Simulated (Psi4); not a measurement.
**Single-point calculation, with input and output: AlF₄ (charge −1)**

The run: single-point calculation of AlF₄, charge −1, SMILES [F][Al-]([F])([F])[F]. Method and program: r2SCAN/def2-SVP, RKS (Psi4 1.11).

The geometry comes from this level: PBE0-D4/def2-TZVPD.

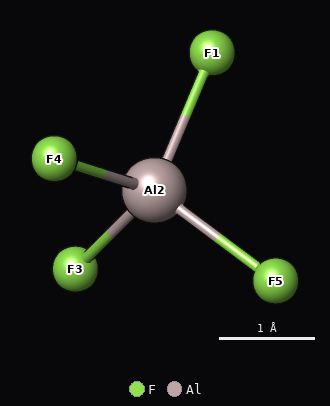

The structure (ball-and-stick view, seen at a tilt; atoms are numbered from 1 in the order of the input). Sticks mark near contacts.

### The input (calc.in)
```
memory 1600 MB

molecule {
  -1 1
  F     -0.101500    -0.294000     1.660000
  Al     0.000000     0.000000     0.000000
  F     -1.343000     0.895800    -0.496200
  F      0.034500    -1.469900    -0.831000
  F      1.409900     0.868100    -0.332800
  units angstrom
  symmetry c1
}

set globals {
  basis    def2-SVP
  scf_type df
  guess    huckel
}

energy("r2scan")
print_variables()
```

Run as:
```bash
psi4 -i calc.in -o calc.out -n 1
```

### The program's output
```
Psi4 1.11 release

   => Loading Basis Set <=

    Name: DEF2-SVP
    Role: ORBITAL
    Keyword: BASIS

         ---------------------------------------------------------
                                   SCF
                              RKS Reference
                        1 Threads,   1525 MiB Core
         ---------------------------------------------------------

  ==> Geometry <==

    Molecular point group: c1
    Full point group: C1

    Geometry (in Angstrom), charge = -1, multiplicity = 1:

       Center              X                  Y                   Z               Mass
    ------------   -----------------  -----------------  -----------------  -----------------
         F           -0.101481550497    -0.294000000000     1.660000000000    18.998403162730
         AL           0.000018449503     0.000000000000     0.000000000000    26.981538530000
         F           -1.342981550497     0.895800000000    -0.496200000000    18.998403162730
         F            0.034518449503    -1.469900000000    -0.831000000000    18.998403162730
         F            1.409918449503     0.868100000000    -0.332800000000    18.998403162730

  Running in c1 symmetry.

  Rotational constants: A =      0.11666  B =      0.11666  C =      0.11666 [cm^-1]
  Rotational constants: A =   3497.37783  B =   3497.33105  C =   3497.28129 [MHz]
  Nuclear repulsion =  239.890506033856099

  Charge       = -1
  Multiplicity = 1
  Electrons    = 50
  Nalpha       = 25
  Nbeta        = 25

  ==> Algorithm <==

  SCF Algorithm Type is DF.
  DIIS enabled.
  MOM disabled.
  Fractional occupation disabled.
  Guess Type is HUCKEL.
  Energy threshold   = 1.00e-06
  Density threshold  = 1.00e-06
  Integral threshold = 1.00e-12

  ==> Primary Basis <==

  Basis Set: DEF2-SVP
    Blend: DEF2-SVP
    Number of shells: 32
    Number of basis functions: 74
    Number of Cartesian functions: 79
    Spherical Harmonics?: true
    Max angular momentum: 2

  ==> DFT Potential <==

   => LibXC <=

    Version 7.1.2

   => Composite Functional: R2SCAN <=

    r2SCAN Meta-GGA XC Functional  (0.1021/acs.jpclett.0c02405)

    Deriv               =              1
    GGA                 =           TRUE
    Meta                =           TRUE

    Exchange Hybrid     =          FALSE
    MP2 Hybrid          =          FALSE

   => Exchange Functionals <=

    1.0000   XC_MGGA_X_R2SCAN

   => Correlation Functionals <=

    1.0000   XC_MGGA_C_R2SCAN

   => LibXC Density Thresholds  <==

    XC_MGGA_C_R2SCAN:  1.00E-15
    XC_MGGA_X_R2SCAN:  1.00E-11

   => Molecular Quadrature <=

    Radial Scheme          =       TREUTLER
    Pruning Scheme         =           NONE
    Nuclear Scheme         =       TREUTLER

    Blocking Scheme        =         OCTREE
    BS radius alpha        =              1
    Pruning alpha          =              1
    Radial Points          =             75
    Spherical Points       =            302
    Total Points           =         109435
    Total Blocks           =            883
    Max Points             =            256
    Max Functions          =             71
    Weights Tolerance      =       1.00E-15

   => Loading Basis Set <=

    Name: (DEF2-SVP AUX)
    Role: JKFIT
    Keyword: DF_BASIS_SCF

  ==> Integral Setup <==

  DFHelper Memory: AOs need 0.020 GiB; user supplied 0.714 GiB.
  SCF_SUBTYPE=INCORE selected. In-core MEM_DF algorithm will be used.
  Using in-core AOs.

  ==> MemDFJK: Density-Fitted J/K Matrices <==

    J tasked:                   Yes
    K tasked:                    No
    wK tasked:                   No
    Memory [MiB]:               731
    Algorithm:                 Core
    Schwarz Cutoff:           1E-12
    Mask sparsity (%):       3.8714
    Fitting Condition:        1E-10

   => Auxiliary Basis Set <=

  Basis Set: (DEF2-SVP AUX)
    Blend: DEF2-UNIVERSAL-JKFIT
    Number of shells: 138
    Number of basis functions: 436
    Number of Cartesian functions: 527
    Spherical Harmonics?: true
    Max angular momentum: 4

  Cached 100.0% of DFT collocation blocks in 0.403 [GiB].

  Minimum eigenvalue in the overlap matrix is 4.1863344905E-02.
  Reciprocal condition number of the overlap matrix is 1.3159960734E-02.
    Using symmetric orthogonalization.

  ==> Pre-Iterations <==

   -------------------------------------------------------
    Irrep   Nso     Nmo     Nalpha   Nbeta   Ndocc  Nsocc
   -------------------------------------------------------
     A         74      74      25      25      25       0
   -------------------------------------------------------
    Total      74      74      25      25      25       0
   -------------------------------------------------------

  ==> Iterations <==

                           Total Energy        Delta E     RMS |[F,P]|

   @DF-RKS iter   1:  -641.08331814617804   -6.41083e+02   2.13848e-02 ADIIS/DIIS
   @DF-RKS iter   2:  -641.32398984353233   -2.40672e-01   1.24051e-02 ADIIS/DIIS
   @DF-RKS iter   3:  -641.46938361375555   -1.45394e-01   8.73464e-03 ADIIS/DIIS
   @DF-RKS iter   4:  -641.60267525600545   -1.33292e-01   8.11279e-04 ADIIS/DIIS
   @DF-RKS iter   5:  -641.60375036240259   -1.07511e-03   2.78133e-05 DIIS
   @DF-RKS iter   6:  -641.60375170248756   -1.34008e-06   3.65487e-06 DIIS
   @DF-RKS iter   7:  -641.60375172363206   -2.11445e-08   1.10383e-06 DIIS
   @DF-RKS iter   8:  -641.60375172546389   -1.83184e-09   4.35275e-07 DIIS
  Energy and wave function converged.

  ==> Post-Iterations <==

   Electrons on quadrature grid:
      Ntotal   =   49.9999777261 ; deviation = -2.227e-05

    Orbital Energies [Eh]
    ---------------------

    Doubly Occupied:

       1A    -55.541842     2A    -24.225721     3A    -24.225616
       4A    -24.225611     5A    -24.225607     6A     -3.854067
       7A     -2.394534     8A     -2.394533     9A     -2.394531
      10A     -0.859234    11A     -0.842848    12A     -0.842834
      13A     -0.842831    14A     -0.217681    15A     -0.172246
      16A     -0.172234    17A     -0.172225    18A     -0.138374
      19A     -0.138366    20A     -0.136109    21A     -0.136102
      22A     -0.136099    23A     -0.111072    24A     -0.111064
      25A     -0.111059

    Virtual:

      26A      0.225687    27A      0.316588    28A      0.316596
      29A      0.316610    30A      0.460625    31A      0.597237
      32A      0.597250    33A      0.597269    34A      0.760437
      35A      0.760489    36A      1.013901    37A      1.013918
      38A      1.013987    39A      1.396026    40A      1.396034
      41A      1.396036    42A      1.420834    43A      1.420840
      44A      1.420855    45A      1.467792    46A      1.467801
      47A      1.470018    48A      1.563932    49A      1.563944
      50A      1.563953    51A      1.886512    52A      1.886541
      53A      1.886590    54A      2.186770    55A      3.273757
      56A      3.273768    57A      3.273787    58A      3.301881
      59A      3.301901    60A      3.301932    61A      3.304279
      62A      3.304305    63A      3.305631    64A      3.305672
      65A      3.305687    66A      3.422585    67A      3.422596
      68A      3.422620    69A      3.476100    70A      3.565668
      71A      3.565709    72A      3.787740    73A      3.787758
      74A      3.787829

    Final Occupation by Irrep:
              A
    DOCC [    25 ]
    NA   [    25 ]
    NB   [    25 ]

  @DF-RKS Final Energy:  -641.60375172546389

   => Energetics <=

    Nuclear Repulsion Energy =            239.8905060338560986
    One-Electron Energy =               -1386.6331935947591774
    Two-Electron Energy =                 566.0405029920221978
    DFT Exchange-Correlation Energy =     -60.9015671565830488
    Empirical Dispersion Energy =           0.0000000000000000
    VV10 Nonlocal Energy =                  0.0000000000000000
    Total Energy =                       -641.6037517254638942

Computation Completed

Properties will be evaluated at   0.000000,   0.000000,   0.000000 [a0]

Properties computed using the SCF density matrix

 Multipole Moments:

 ------------------------------------------------------------------------------------
     Multipole            Electronic (a.u.)      Nuclear  (a.u.)        Total (a.u.)
 ------------------------------------------------------------------------------------

 L = 1.  Multiply by 2.5417464519 to convert [e a0] to [Debye]
 Dipole X            :         -0.0001130            0.0000076           -0.0001054
 Dipole Y            :          0.0000599            0.0000000            0.0000599
 Dipole Z            :         -0.0000434            0.0000000           -0.0000434
 Magnitude           :                                                    0.0001288

 ------------------------------------------------------------------------------------

	total time  =          4 seconds =       0.07 minutes

  Variable Map:
  ----------------------------------------------------------------------------
  "CURRENT ENERGY"              =>    -641.603751725464
  "CURRENT REFERENCE ENERGY"    =>    -641.603751725464
  "DD SOLVATION ENERGY"         =>       0.000000000000
  "DFT FUNCTIONAL TOTAL ENERGY" =>    -641.603751725464
  "DFT TOTAL ENERGY"            =>    -641.603751725464
  "DFT VV10 ENERGY"             =>       0.000000000000
  "DFT XC ENERGY"               =>     -60.901567156583
  "GRID ELECTRONS ALPHA"        =>      24.999988863051
  "GRID ELECTRONS BETA"         =>      24.999988863051
  "GRID ELECTRONS TOTAL"        =>      49.999977726102
  "NUCLEAR REPULSION ENERGY"    =>     239.890506033856
  "ONE-ELECTRON ENERGY"         =>   -1386.633193594759
  "PCM POLARIZATION ENERGY"     =>       0.000000000000
  "PE ENERGY"                   =>       0.000000000000
  "SCF ITERATION ENERGY"        =>    -641.603751725464
  "SCF ITERATIONS"              =>       8.000000000000
  "SCF TOTAL ENERGY"            =>    -641.603751725464
  "TWO-ELECTRON ENERGY"         =>     566.040502992022
  "XC GRID RADIAL POINTS"       =>      75.000000000000
  "XC GRID SPHERICAL POINTS"    =>     302.000000000000
  "XC GRID TOTAL POINTS"        =>  109435.000000000000

  Array Variable Map:
  ----------------------------------------------------------------------------
  "CURRENT DIPOLE"              =>      -0.000105420245 ... -0.000043402645 1 by 3
  "SCF DIPOLE"                  =>      -0.000105420245 ... -0.000043402645 1 by 3
  "SCF TOTAL ENERGIES"          =>    -641.083318146178 ... -641.603751725464 1 by 8

    Psi4 run time: 0:00:04.60
```

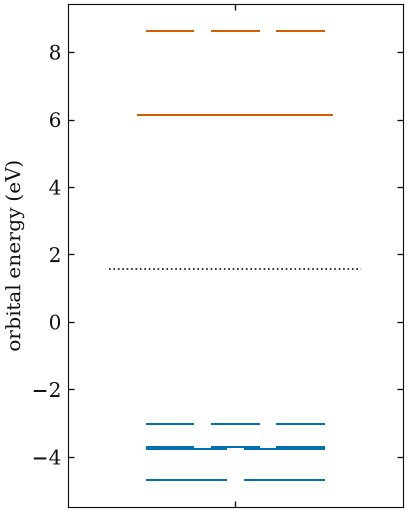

Orbital energies near the frontier; the dotted line parts filled from empty levels, and levels within 0.02 eV of each other stand side by side. Highest filled −3.02 eV, lowest empty 6.14 eV, 9.16 eV apart.

### Results in brief

```tsv
quantity	value
outcome	converged
total energy	−641.603752 hartree
basis functions	74
HOMO	−3.02 eV
LUMO	6.14 eV
hardware	1 thread of Intel Xeon (Sapphire Rapids), 64 GiB of memory available, shared host
wall time	5.7 s
peak memory	0.63 GiB
```
